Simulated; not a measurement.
# BeH₂ seen along its three axes

BeH₂ in the tetragonal space group P4₂/mnm, with a = 3.809 Å and c = 2.302 Å. Cell and atoms were relaxed with PBEsol.

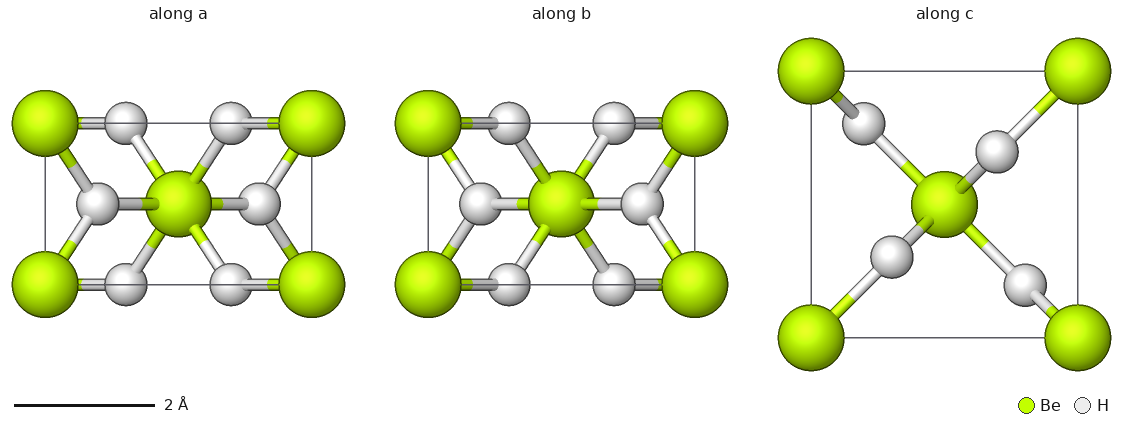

Down c the outline of the cell is a square, 3.81 Å on a side. The other two views show the cell's height c = 2.30 Å.

Atoms that lie behind one another merge in such a view: the 15 balls drawn show at 11 places down a, 11 places down b and 9 places down c.

The structure was constructed for the calculation and doesn't come from an experiment.

The run (cell relaxation, PBEsol, BeH2, 6 atoms, k-mesh 6×6×8, cutoff 420 eV) took 1.1 s on 8 threads of Arm Neoverse V1, shared host.
